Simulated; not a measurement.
**Single-point calculation, with input and output: GaAs**

System: GaAs (P6₃/mmc, 4 atoms in the cell).
Method: DFT, LDA, plane waves, PAW, no spin polarisation.

The structure was built on a prototype by a generator. The geometry comes from this level: r2SCAN. It belongs to a series of runs on one base structure; here: drawn settings.

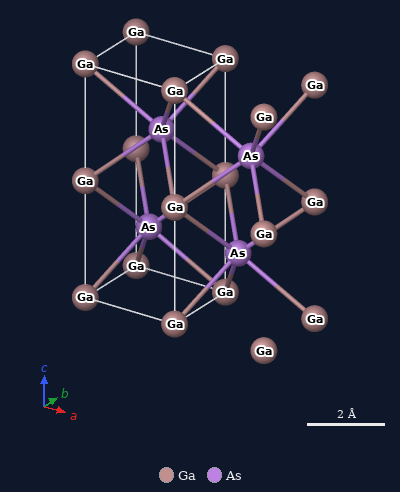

Figure 1. The input geometry (ball-and-stick view of the cell of the calculation, repeated 2 × 1 × 1, seen slightly off an axis). An atom can appear more than once, as a periodic image. Near neighbours in the periodic cell (some may lie outside the picture): Ga has 6 As at 2.67 Å; As has 6 Ga at 2.67 Å.

### The input
```yaml
crystal:
  lattice:
    - [3.732168021, 0.0, 0.0]
    - [-1.8660840105, 3.2321523174, 0.0]
    - [0.0, 0.0, 6.3327909813]
  atoms:
    - { symbol: Ga, position: [0.0, 0.0, 0.0] }
    - { symbol: Ga, position: [0.0, 0.0, 0.5] }
    - { symbol: As, position: [0.3333333333, 0.6666666667, 0.25] }
    - { symbol: As, position: [0.6666666667, 0.3333333333, 0.75] }
kpoints:
  mp_grid: { grid: [6, 6, 2] }
hamiltonian:
  xc: lda
scf:
  occupations: { method: fermi_dirac, width: 0.02 }
output:
  optics:
    e_range: [0.5, 10]
    de: 0.2
    sigma: 0.4
    scissors: 0
    scheme: gaussian
    drude_damping: 0.2
    bands: { spectra_wanted_up_to: 10 }
    kdotp_interpolation: "off"
```

Hardware: 4 threads of Arm Neoverse V1, 24 GiB of memory available, shared host.

Run as:
```bash
dft run input.yaml --threads 4 --pin off --max-ram 3686MiB --backend cpu --events-out ev --progress --plain --runs-dir out
```

### The program's output
```
Engine: dft, aarch64-unknown-linux-gnu
Pseudopotentials: kind: paw
Pseudopotential: Ga, paw, valence charge 13, recommended cutoff 420 eV (normal), Ga.paw
Pseudopotential: As, paw, valence charge 15, recommended cutoff 420 eV (normal), As.paw
Functional definition: SPW92
  exchange = slater_x
  correlation = pw_c
Crystal: 4 atoms, lattice volume = 76.392 Å³
Basis set: ecut = 420 eV, 1521 PW (Γ)
Bands: 34, of which v1, the nominal top of the filled ones, is band 28 counted from 1 (27 counted from 0)
Symmetry: 24 space group operations
Space group: P63/mmc (ITA 194), of the structure as read, at distance tolerance 4.2e-5 Å
k-points: 14 of 72
Non-local potential: Ga, projectors of the file, l = 0: 2, l = 1: 2, l = 2: 3, l = 3: 1
Non-local potential: As, projectors of the file, l = 0: 2, l = 1: 2, l = 2: 3, l = 3: 1
PAW form: soft (Blöchl's): semilocal exchange-correlation on the pseudo side does not see the compensation charge
PAW frozen core: Ga, regenerated for the run's functional, and the local potential with it (the file was generated under x = pbe(κ = 0.804, μ = 0.2195149727645171), c = pbe(β = 0.06672455060314922))
PAW frozen core: As, regenerated for the run's functional, and the local potential with it (the file was generated under x = pbe(κ = 0.804, μ = 0.2195149727645171), c = pbe(β = 0.06672455060314922))
PAW one-centre angular grid: Ga, 590 points (default); XC on 64 Gauss nodes
PAW one-centre angular grid: As, 590 points (default); XC on 64 Gauss nodes
Initial density: superposition of atomic densities (neutral atoms: chi_scale 0, normalization atom), corrected by the library's trained network
Initial wavefunctions: pseudopotential atomic-orbital guess
Functional: x = slater, c = lda
SCF iter   1: F=—  HF=-16961.389035 eV  |F-HF|=—  |Δ(HF+E_count)|=         —  Δρ=6.80e-3  dr2=2.18e-2  ethr=1.77e-3  ⟨swp⟩=6.1  Hψ=1709  notcnv=0
preconditioner: auto → Resta (q_TF=auto, 2.591 Å⁻¹)  ε∞=4.1  [insulator: Δε(μ)=0.089 eV  Ē_g=14.467 eV  σ=0.020 eV  W_gap=0.78  n_scr=22 (ndim 8)  ℏωp=25.5 eV  f_vac=0.001  D(μ)=0.83/eV (n_scr^D=2)  ε∞_Penn≈4.1]
SCF iter   2: F=—  HF=-16961.381651 eV  |F-HF|=—  |Δ(HF+E_count)|=   7.38e-3  Δρ=3.61e-3  dr2=7.40e-3  ethr=3.89e-5  ⟨swp⟩=3.0  Hψ=994  notcnv=0  defer=21
SCF iter   3: F=—  HF=-16961.379867 eV  |F-HF|=—  |Δ(HF+E_count)|=   1.78e-3  Δρ=1.09e-3  dr2=4.80e-4  ethr=1.32e-5  ⟨swp⟩=2.0  Hψ=611  notcnv=0  defer=21
SCF iter   4: F=—  HF=-16961.379553 eV  |F-HF|=—  |Δ(HF+E_count)|=   3.13e-4  Δρ=1.99e-4  dr2=2.51e-5  ethr=8.58e-7  ⟨swp⟩=2.2  Hψ=757  notcnv=0  defer=21
SCF iter   5: F=—  HF=-16961.379538 eV  |F-HF|=—  |Δ(HF+E_count)|=   1.49e-5  Δρ=7.19e-5  dr2=2.44e-6  ethr=4.48e-8  ⟨swp⟩=2.0  Hψ=707  notcnv=0  defer=21
SCF iter   6: F=—  HF=-16961.379545 eV  |F-HF|=—  |Δ(HF+E_count)|=   7.08e-6  Δρ=1.35e-5  dr2=7.21e-8  ethr=4.35e-9  ⟨swp⟩=2.9  Hψ=840  notcnv=0  defer=21
SCF iter   7: F=—  HF=-16961.379545 eV  |F-HF|=—  |Δ(HF+E_count)|=   9.71e-9  Δρ=3.43e-6  dr2=5.48e-9  ethr=1.29e-10  ⟨swp⟩=2.0  Hψ=814  notcnv=0  defer=21
SCF iter   8: F=—  HF=-16961.379545 eV  |F-HF|=—  |Δ(HF+E_count)|=  8.73e-10  Δρ=6.22e-7  dr2=2.49e-10  ethr=9.79e-12  ⟨swp⟩=2.1  Hψ=739  notcnv=0  defer=21
SCF iter   9: F=-16961.379545 eV  HF=-16961.379545 eV  |F-HF|=0.00e0  |Δ(HF+E_count)|=  4.73e-11  Δρ=1.29e-7  dr2=9.30e-12  ethr=1.00e-12  ⟨swp⟩=5.3  Hψ=1787  notcnv=0
SCF 1 converged in 9 iterations: F = -16961.379545 eV  dr2 = 9.30e-12
  greatest PAW one-centre occupation: 0.999 electrons in one spin orbital (limit 2), on the As atom at site 3 (counted from 0), in its partial waves of l = 2
NSCF: frozen V_eff on 14 k-points
SCF converged after 9 iterations
Free energy (F): -16961.379545 eV
Harris-Foulkes:  -16961.379545 eV  (|F-HF|=0.00e0)
Internal energy: -16961.379030 eV  (E = F + TS)
E sigma→0 (E₀):  -16961.379288 eV
Entropy (-TS):   -0.000515 eV (-0.129 meV/atom)
Fermi energy:    10.192098 eV
--- Per-component energies (eV) ---
  E_band       = -521.013692
  E_kinetic    = 439.215178
  E_local      = -6793.193271  (includes V_loc(G=0)·N_el)
  E_nonlocal   = -478.837772
  E_hartree    = 3479.903189
  E_xc         = -296.409912
  E_vxc        = -277.307066  (∫ρ·V_xc dr)
  E_paw        = -7330.923711  (= ΣΔE_a)
  E_vpaw       = -370.696658  (= ΣTr[D̂ρ^β])
  E_aug_tail   = -0.000252  (compensation charges beyond the density's cutoff)
  E_ewald      = -5988.739900
  E_core_change = 7.607420  (= ΣΔE_core)
  E_smearing   = -0.000515  (= −TS)
  E_closure    = 0.000000  (closes the sum)
  Σ components = -16961.379545   (vs F -16961.379545, Δ=0.00e0)
--- Band table (eV; the first three rows and the last of 14) ---
  k-point 0: bands = ["-25.2963", "-25.2963", "-25.2963", "-25.2963", "-25.2797", "-25.2797", "-25.2778", "-25.2778", "-25.2691", "-25.2682", "-4.7582", "-4.7255", "-4.7255", "-4.6665", "-4.6665", "-4.6577", "-4.6577", "-4.6251", "-4.6251", "-4.6175", "-3.1428", "-0.9550", "2.3555", "9.6904", "10.0195", "10.1320", "10.1320", "10.6537", "10.6537", "12.7964", "15.2882", "15.2882", "15.3735", "15.3735"]
  k-point 1: bands = ["-25.2963", "-25.2963", "-25.2963", "-25.2963", "-25.2787", "-25.2787", "-25.2787", "-25.2787", "-25.2687", "-25.2687", "-4.6933", "-4.6933", "-4.6933", "-4.6933", "-4.6846", "-4.6846", "-4.6444", "-4.6444", "-4.6444", "-4.6444", "-2.3648", "-2.3648", "5.2877", "5.2877", "10.4445", "10.4445", "10.4445", "10.4445", "12.3110", "12.3110", "14.7799", "14.7799", "14.7799", "14.7799"]
  k-point 2: bands = ["-25.2964", "-25.2962", "-25.2955", "-25.2954", "-25.2799", "-25.2798", "-25.2783", "-25.2779", "-25.2686", "-25.2678", "-4.7676", "-4.7540", "-4.7250", "-4.6747", "-4.6617", "-4.6600", "-4.6495", "-4.6287", "-4.6227", "-4.6073", "-2.7981", "-0.6519", "2.7390", "6.8803", "8.6196", "9.1248", "10.0493", "10.9219", "12.1610", "12.4519", "13.6870", "14.5896", "15.1563", "16.2618"]
  k-point 13: bands = ["-25.2947", "-25.2947", "-25.2942", "-25.2942", "-25.2797", "-25.2797", "-25.2797", "-25.2797", "-25.2667", "-25.2667", "-4.7783", "-4.7783", "-4.7116", "-4.7116", "-4.6572", "-4.6572", "-4.6396", "-4.6396", "-4.6329", "-4.6329", "0.0296", "0.0296", "3.3936", "3.3936", "5.5007", "5.5007", "9.9812", "9.9812", "10.8398", "10.8398", "12.5913", "12.5913", "17.3582", "17.3582"]
```

### Results in brief

| quantity | value |
| --- | --- |
| outcome | converged |
| space group (tolerance 0.01 Å) | P6₃/mmc (194) |
| electrons treated | 56 |
| free energy | −16961.3795 eV |
| Fermi energy | 10.192 eV |
| band gap | none (metallic) |
| wall time | 3.8 s (CPU time 13 s) |
| peak memory | 0.42 GiB |

### Notes

Settings chosen away from the usual ones: drawn settings. Notes on the run: the optical spectrum is taken on partly filled bands. The k-point mesh is coarse for a cell of this size, so the results may not be converged.
